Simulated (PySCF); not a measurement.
Geometry relaxation, with input and output: C2H2F4O

System: C2H2F4O, SMILES FC(F)OC(F)F.
Method: B3LYP/pcSseg-1 tight geometry optimisation and Hessian, gas phase (PySCF 2.14.0).

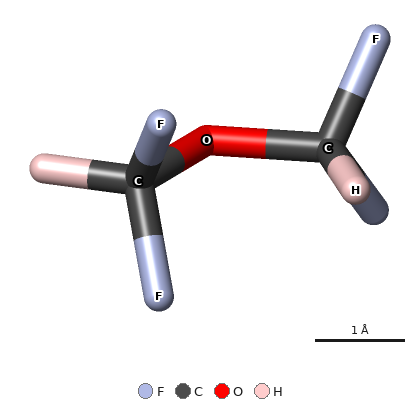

The starting structure (stick view, seen at a tilt). Bond lengths as drawn: C–F 1.34 to 1.35 Å, C–H 1.10 Å and C–O 1.35 to 1.38 Å.

**Input**
```
{"job": {"xc": "B3LYP", "basis": "pcSseg-1", "grid": 2, "temperatures": [200, 500], "kind": "geom"}, "charge": 0, "multiplicity": 1}
F     -1.890803     1.257591    -1.858587
C     -1.661726     0.468886    -0.802040
F     -0.386982     0.072857    -0.888976
O     -2.484887    -0.638217    -0.873334
C     -3.343162    -0.838705     0.152620
F     -4.177343     0.206978     0.320199
F     -2.696240    -0.965327     1.328994
H     -1.790497     1.061168     0.119645
H     -3.926974    -1.748165    -0.046339
```

The first line tells a small driver script what to run in PySCF; the rest is the geometry in Å.

Run as:
```bash
OMP_NUM_THREADS=1 python <driver script> task.json out
```

**Output**
```
step   0  E = -15020.0234547 eV  max force = 0.74819
step   1  E = -15020.0561248 eV  max force = 0.22519
step   2  E = -15020.0587864 eV  max force = 0.03660
step   3  E = -15020.0590468 eV  max force = 0.03662
step   4  E = -15020.0585971 eV  max force = 0.10929
step   5  E = -15020.0596502 eV  max force = 0.06421
step   6  E = -15020.0598754 eV  max force = 0.03260
step   7  E = -15020.0602047 eV  max force = 0.04401
step   8  E = -15020.0601732 eV  max force = 0.10467
step   9  E = -15020.0605373 eV  max force = 0.04730
step  10  E = -15020.0605737 eV  max force = 0.03762
step  11  E = -15020.0607136 eV  max force = 0.01705
step  12  E = -15020.0607537 eV  max force = 0.01554
step  13  E = -15020.0607639 eV  max force = 0.00441
step  14  E = -15020.0607674 eV  max force = 0.00130
step  15  E = -15020.0607674 eV  max force = 0.00130
step  16  E = -15020.0607679 eV  max force = 0.00056
harmonic wavenumbers (cm-1): 30.8 85.4 201.9 391.3 445.7 524.5 573.6 633.2 782.7 998.2 1074.3 1125.4 1131.3 1162.0 1207.3 1363.4 1384.3 1404.9 1433.0 3130.5 3166.6
```

**Trajectory as extended XYZ (Å, eV, eV/Å), 11 of the 17 frames kept, from step=0 to step=16**
```
9
Properties=species:S:1:pos:R:3:forces:R:3 step=0 energy=-15020.02345
F    -1.8908    1.2576   -1.8586   -0.3195   0.2061  -0.4446
C    -1.6617    0.4689   -0.8020    0.1668   0.7482   0.6428
F    -0.3870    0.0729   -0.8890    0.4389  -0.3895   0.0394
O    -2.4849   -0.6382   -0.8733    0.2783  -0.1109  -0.5373
C    -3.3432   -0.8387    0.1526   -0.7189  -0.7240   0.2258
F    -4.1773    0.2070    0.3202   -0.4130   0.5152  -0.1283
F    -2.6962   -0.9653    1.3290    0.4534  -0.1694   0.4635
H    -1.7905    1.0612    0.1196   -0.0711  -0.2798  -0.2245
H    -3.9270   -1.7482   -0.0463    0.1852   0.2042  -0.0368
9
Properties=species:S:1:pos:R:3:forces:R:3 step=2 energy=-15020.05879
F    -1.9368    1.2761   -1.8422    0.0084  -0.0321   0.0349
C    -1.6443    0.4767   -0.7953    0.0135   0.0264   0.0000
F    -0.3674    0.0691   -0.9329   -0.0366   0.0067  -0.0058
O    -2.4604   -0.6501   -0.8600    0.0020   0.0069   0.0061
C    -3.3551   -0.8418    0.1596   -0.0089   0.0122   0.0208
F    -4.2037    0.2156    0.2762    0.0297  -0.0240  -0.0074
F    -2.7167   -0.9520    1.3574   -0.0132   0.0087  -0.0293
H    -1.7562    1.0352    0.1369    0.0028  -0.0052  -0.0182
H    -3.9181   -1.7516   -0.0474    0.0023   0.0003  -0.0011
9
Properties=species:S:1:pos:R:3:forces:R:3 step=3 energy=-15020.05905
F    -1.9519    1.2803   -1.8295    0.0075  -0.0250   0.0366
C    -1.6413    0.4743   -0.7925    0.0141   0.0156  -0.0199
F    -0.3654    0.0727   -0.9520   -0.0343   0.0096   0.0030
O    -2.4516   -0.6571   -0.8540    0.0011   0.0102   0.0143
C    -3.3559   -0.8411    0.1588   -0.0056   0.0050   0.0044
F    -4.2053    0.2166    0.2593    0.0162  -0.0149  -0.0070
F    -2.7280   -0.9410    1.3628   -0.0069   0.0022  -0.0139
H    -1.7429    1.0254    0.1453    0.0051  -0.0067  -0.0193
H    -3.9161   -1.7532   -0.0461    0.0029   0.0041   0.0020
9
Properties=species:S:1:pos:R:3:forces:R:3 step=5 energy=-15020.05965
F    -2.0026    1.2923   -1.7877    0.0223  -0.0373   0.0479
C    -1.6314    0.4670   -0.7849    0.0173  -0.0091  -0.0281
F    -0.3595    0.0870   -1.0130   -0.0642   0.0270   0.0089
O    -2.4212   -0.6800   -0.8313   -0.0038   0.0244   0.0250
C    -3.3583   -0.8390    0.1567    0.0191   0.0093  -0.0096
F    -4.2083    0.2208    0.2047    0.0111  -0.0176   0.0003
F    -2.7672   -0.9104    1.3819   -0.0144   0.0055  -0.0231
H    -1.6987    0.9957    0.1690    0.0135  -0.0055  -0.0256
H    -3.9113   -1.7565   -0.0433   -0.0009   0.0032   0.0044
9
Properties=species:S:1:pos:R:3:forces:R:3 step=6 energy=-15020.05988
F    -2.0087    1.2943   -1.7800    0.0103  -0.0153   0.0245
C    -1.6299    0.4660   -0.7835    0.0146  -0.0048  -0.0141
F    -0.3603    0.0878   -1.0223   -0.0326   0.0152   0.0053
O    -2.4182   -0.6817   -0.8283   -0.0016   0.0099   0.0132
C    -3.3588   -0.8385    0.1561    0.0047   0.0040  -0.0048
F    -4.2111    0.2194    0.1964    0.0054  -0.0104  -0.0010
F    -2.7728   -0.9036    1.3838   -0.0077   0.0022  -0.0104
H    -1.6899    0.9915    0.1725    0.0064  -0.0056  -0.0167
H    -3.9091   -1.7581   -0.0424    0.0006   0.0048   0.0040
9
Properties=species:S:1:pos:R:3:forces:R:3 step=8 energy=-15020.06017
F    -2.0568    1.3102   -1.7224   -0.0284   0.0321  -0.0548
C    -1.6164    0.4569   -0.7747   -0.0702   0.0401   0.0437
F    -0.3632    0.0997   -1.0919    0.1047  -0.0568  -0.0351
O    -2.3910   -0.6995   -0.8038    0.0107  -0.0330  -0.0497
C    -3.3625   -0.8352    0.1516   -0.0148  -0.0067   0.0323
F    -4.2265    0.2118    0.1334   -0.0091   0.0266  -0.0121
F    -2.8164   -0.8574    1.3989    0.0135   0.0027   0.0292
H    -1.6286    0.9565    0.1948   -0.0049   0.0148   0.0627
H    -3.8972   -1.7659   -0.0336   -0.0015  -0.0198  -0.0162
9
Properties=species:S:1:pos:R:3:forces:R:3 step=10 energy=-15020.06057
F    -2.0562    1.3147   -1.7197   -0.0084   0.0161  -0.0083
C    -1.6177    0.4582   -0.7736    0.0376  -0.0291   0.0130
F    -0.3636    0.0936   -1.0958   -0.0123   0.0186   0.0061
O    -2.3936   -0.6978   -0.8067   -0.0041   0.0006   0.0068
C    -3.3632   -0.8350    0.1518   -0.0012  -0.0057  -0.0126
F    -4.2310    0.2093    0.1289   -0.0063  -0.0019   0.0055
F    -2.8153   -0.8496    1.3989   -0.0041  -0.0014   0.0012
H    -1.6255    0.9539    0.2004   -0.0012  -0.0097  -0.0194
H    -3.8926   -1.7701   -0.0321    0.0000   0.0124   0.0078
9
Properties=species:S:1:pos:R:3:forces:R:3 step=11 energy=-15020.06071
F    -2.0691    1.3174   -1.7055   -0.0040   0.0060  -0.0069
C    -1.6136    0.4554   -0.7713   -0.0119   0.0011  -0.0047
F    -0.3639    0.0991   -1.1128    0.0141  -0.0091  -0.0037
O    -2.3856   -0.7034   -0.7999    0.0013  -0.0040  -0.0063
C    -3.3641   -0.8343    0.1508    0.0025  -0.0019   0.0029
F    -4.2330    0.2082    0.1137   -0.0056   0.0081  -0.0025
F    -2.8270   -0.8398    1.4027    0.0032   0.0009   0.0079
H    -1.6110    0.9452    0.2045    0.0014   0.0037   0.0170
H    -3.8913   -1.7706   -0.0299   -0.0010  -0.0049  -0.0037
9
Properties=species:S:1:pos:R:3:forces:R:3 step=13 energy=-15020.06076
F    -2.0763    1.3227   -1.6932    0.0014  -0.0013   0.0013
C    -1.6114    0.4540   -0.7695    0.0031   0.0023   0.0018
F    -0.3652    0.0987   -1.1266   -0.0034   0.0006   0.0008
O    -2.3826   -0.7053   -0.7971   -0.0009  -0.0001  -0.0024
C    -3.3651   -0.8335    0.1498   -0.0023   0.0011   0.0044
F    -4.2390    0.2045    0.1007    0.0032  -0.0033   0.0000
F    -2.8341   -0.8273    1.4047   -0.0020   0.0007  -0.0037
H    -1.5981    0.9372    0.2102    0.0010  -0.0019  -0.0028
H    -3.8868   -1.7739   -0.0268    0.0000   0.0019   0.0006
9
Properties=species:S:1:pos:R:3:forces:R:3 step=14 energy=-15020.06077
F    -2.0768    1.3239   -1.6911    0.0005   0.0006  -0.0003
C    -1.6110    0.4538   -0.7692    0.0008  -0.0008   0.0013
F    -0.3656    0.0982   -1.1285    0.0004   0.0003  -0.0003
O    -2.3827   -0.7052   -0.7972   -0.0002  -0.0003  -0.0002
C    -3.3654   -0.8333    0.1497   -0.0007   0.0001  -0.0005
F    -4.2405    0.2033    0.0987   -0.0004   0.0001   0.0004
F    -2.8348   -0.8246    1.4046   -0.0004  -0.0003   0.0003
H    -1.5960    0.9356    0.2111    0.0002  -0.0010  -0.0012
H    -3.8857   -1.7747   -0.0259   -0.0003   0.0013   0.0005
9
Properties=species:S:1:pos:R:3:forces:R:3 step=16 energy=-15020.06077
F    -2.0773    1.3244   -1.6900    0.0004  -0.0001   0.0001
C    -1.6107    0.4537   -0.7691    0.0002  -0.0002   0.0000
F    -0.3657    0.0983   -1.1297    0.0000  -0.0006  -0.0001
O    -2.3825   -0.7053   -0.7970   -0.0002   0.0000   0.0000
C    -3.3655   -0.8332    0.1496   -0.0002   0.0002   0.0000
F    -4.2411    0.2029    0.0976    0.0001   0.0005   0.0001
F    -2.8355   -0.8235    1.4048   -0.0001   0.0000  -0.0001
H    -1.5949    0.9348    0.2115    0.0003  -0.0003   0.0000
H    -3.8853   -1.7750   -0.0255   -0.0005   0.0004   0.0000
```

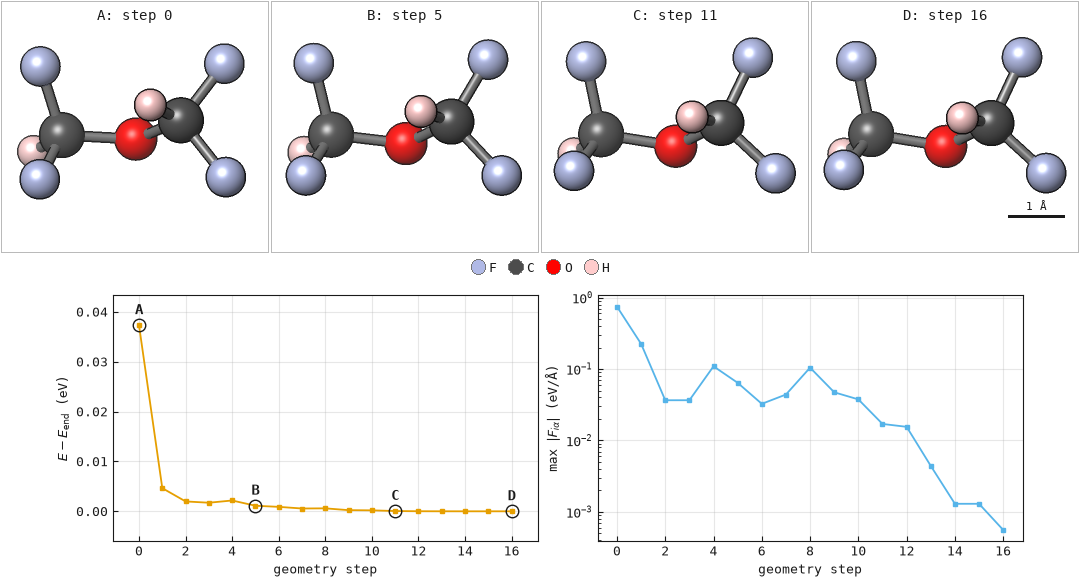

Frames of the relaxation (ball-and-stick view, seen at a tilt) above the curves, on which the letters mark them (steps are counted from 0).

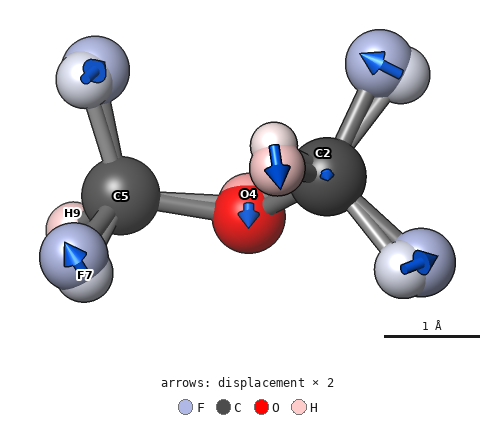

Start (faint) and end (solid) with the displacements as blue arrows, magnified 2 times (ball-and-stick view, seen at a tilt). The two geometries are laid on each other by the best rigid fit. The largest move after the best rigid fit is that of F1, 0.26 Å. By element the largest moves are F 0.26 Å, H 0.25 Å, O 0.14 Å, C 0.06 Å. Among the contacts that change: O4–C5 1.353 → 1.371 Å, F1–C2 1.338 → 1.351 Å, C2–O4 1.381 → 1.393 Å, C2–H8 1.103 → 1.092 Å. Among the angles that change: F3–C2–O4 109.1° → 106.7°. After 16 geometry steps the energy has fallen by 0.037 eV. Largest force component: 0.75 eV/Å at the start, 0.00056 eV/Å at the end. (Atoms are counted from 1 in the order of the input.)

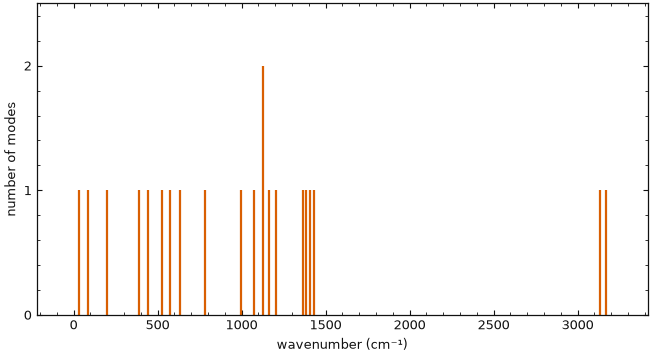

Harmonic vibrational wavenumbers from the force constants; neighbouring modes closer than 14 cm⁻¹ are counted in one stick. 21 modes from 31 to 3167 cm⁻¹, none imaginary.

**Results in brief**

| quantity | value |
| --- | --- |
| outcome | converged |
| wavenumbers, lowest and highest | 31 and 3167 cm⁻¹ |
| hardware | 1 CPU thread, shared host |
| wall time | 7.9 min |
| peak memory | 0.68 GiB |

Hardware: one thread of Intel Xeon Platinum 8581C. The machine was shared with other jobs.
